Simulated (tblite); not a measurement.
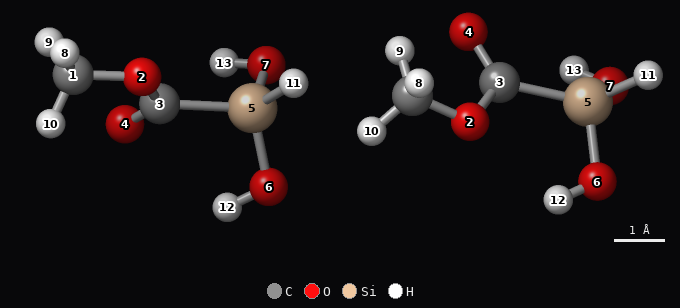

Two geometries of C2H6O4Si (charge −1, multiplicity 2), drawn at one scale. One is the start of a relaxation, the other its converged end. A ball-and-stick model, seen at a tilt.

These are results of GFN2-xTB geometry optimisation, gas phase (tblite), not measurements. 

### Which one is relaxed?

The right one is the relaxed one. After 191 geometry steps the energy has fallen by 20.2 kcal/mol. The atom that moves furthest after the best rigid fit is O4 (1.90 Å). Largest moves by element: O 1.90 Å, H 1.23 Å, C 0.50 Å, Si 0.20 Å. Among the contacts that change: O2–C3 1.390 → 1.488 Å, C3–Si5 1.906 → 1.843 Å, C1–O2 1.414 → 1.388 Å, O6–H12 0.974 → 0.954 Å. Bond angles that change, for instance: C3–Si5–H11 115.0° → 132.5°, O4–C3–Si5 114.2° → 128.9°, O2–C3–O4 131.4° → 117.3°. Among other motions, groups turn about C3–Si5 by about 95°, C1–O2 by about 65°, Si5–O6 by about 25°.

Run time: the GFN2-xTB geometry optimisation behind this (13 atoms in its input) needed 1.2 s of wall time on one thread of Arm Neoverse V1, with a peak memory of 0.17 GiB. The host was shared, so the time is rough.
